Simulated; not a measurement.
Consider C$_{2}$H$_{4}$ClMg (SMILES C[CH][Mg][Cl]) (doublet).

The calculation's input:

```
crystal:
  periodic: [false, false, false]
  atoms:
    - {symbol: C, position_ang: [-0.982683, 0.127956, -0.364726]}
    - {symbol: C, position_ang: [0.476726, 0.290896, -0.676451]}
    - {symbol: Cl, position_ang: [3.727912, -2.330996, 0.167980]}
    - {symbol: Mg, position_ang: [2.039142, -0.970237, -0.269905]}
    - {symbol: H, position_ang: [-1.598441, 0.154923, -1.286902]}
    - {symbol: H, position_ang: [-1.229748, -0.808085, 0.162432]}
    - {symbol: H, position_ang: [-1.358958, 0.963422, 0.260213]}
    - {symbol: H, position_ang: [0.678501, 1.241114, -1.200229]}
basis:
  gaussian: {orbitals: def2-TZVPD}
magnetization: {spin_polarized: true, initial_magnetization: 1}
hamiltonian: {xc: {name: PBE0}}
output: {forces: true, orbitals: {seedname: orbitals}}
```

Command:

```sh
dft run input.yaml --threads 2 --pin off --max-ram 4350MiB --events-out events.jsonl --progress --plain --runs-dir runs
```

Geometry: B3LYP-D3(BJ)/def2-SVP.

All numbers below come from isolated molecule in a Gaussian basis; Kohn-Sham density functional theory, functional PBE0.

Q: Predict the electron density, electron localisation function and spin density between the atoms.

A: C–C (1.50 Å): ρ is about 1.7 e/Å³ halfway; the ELF peaks at about 0.95 between the atoms; a covalent bond.
C–Mg (2.05 Å): ρ is about 0.52 e/Å³ halfway; the ELF peaks at about 0.95 in the valence shell of C, 0.8 Å from its nucleus, and is about 0.70 at the midpoint.
Mg–Cl (2.21 Å): the density is about 0.53 e/Å³ at the midpoint; the ELF peaks at about 0.85 in the valence shell of Cl, 0.9 Å from its nucleus, and falls to about 0.05 next to Mg: a largely ionic contact.
C–H (1.10 Å): ρ is about 1.9 e/Å³ halfway; the ELF climbs to about 1 towards the hydrogen, as it does in any bond to H (a covalent bond by its length).
The unpaired spin (1 electron) lies mostly on C2 (about 0.7) and Mg4 (about 0.1), in electrons by Hirshfeld's partition.

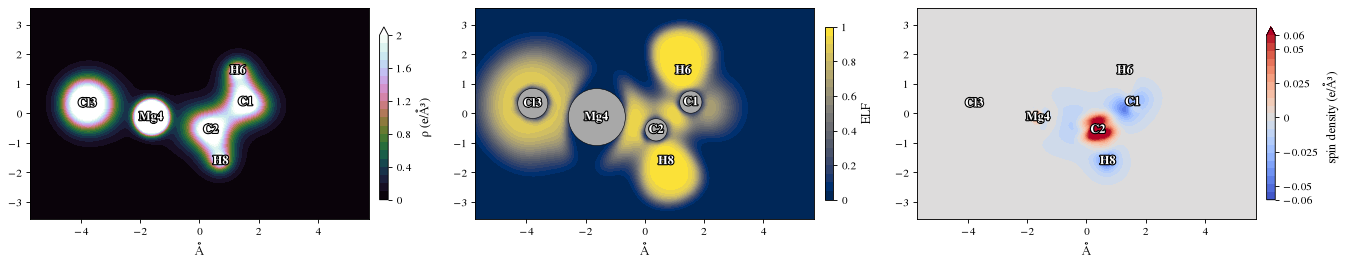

Computed electron density, electron localisation function and spin density on the plane of atoms C1, C2 and Mg4, in this order. Grey discs cover the atomic cores in the ELF map. 

Timing: the run behind this (8 atoms in its input) needed 7.8 s on 2 threads of Arm Neoverse V1. The host was shared, so the time is rough. The program was a development build.
